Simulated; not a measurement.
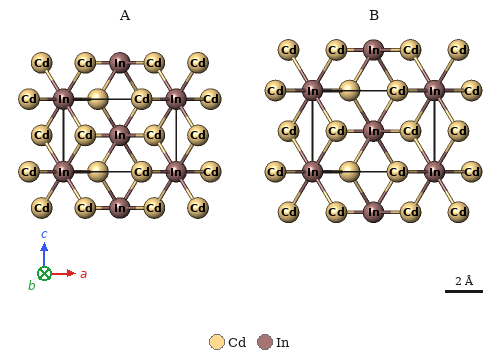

Two geometries of a crystal of Cd$_{2}$In (built on the rutile_136 type) (coarse preliminary run), drawn at one scale. One is the start of a relaxation, the other its converged end. The picture is a ball-and-stick view of the cell of the calculation, seen along the b axis.

Level of theory: DFT PBE, scalar-relativistic, plane waves, PAW. Set-up: plane-wave cutoff 420 eV; k-point mesh 4 × 4 × 4; occupations gaussian; smearing width 0.1 eV; no spin polarisation; cell and atoms relaxed; force threshold 0.04 eV/Å; at most 70 steps.

> Which of the two is the end point?

Structure B is the relaxed one. Case: rutile type (P4_2/mnm, No. 136). After 4 accepted moves (5 points after the start) the energy has fallen by 1.687 eV per cell of the calculation. The largest force component goes from 0.62 to 0.00048 eV/Å. The pressure goes from 13.71 to 0.31 GPa. At 1 point the geometry stayed and the basis and grid were re-selected for the new cell (energy shift of 22.1 meV per cell of the calculation at most each time). The largest moves relative to the cell, 0.023 Å, are those of Cd atoms. In stays in place. Cell: a = b 6.192 → 6.705 Å (+8.3 %), c 3.989 → 4.461 Å (+11.8 %). Volume +31.1 %. Some distances before and after: Cd–In 2.620 → 2.906 Å, Cd–In 2.680 → 2.879 Å. The space group stays P4_2/mnm (No. 136).

Limits of the set-up: the k-point mesh is coarse for a cell with partly filled bands.

Cost: the PBE cell relaxation behind this (6 atoms in its input) took 74 s on one thread of Arm Neoverse V1, with a peak memory of 0.51 GiB. The command was `dft run input.yaml --threads 1 --pin off --max-ram 2560MiB --backend cpu --events-out ev --progress --plain --runs-dir out`. The host was shared, and the program was a development build.
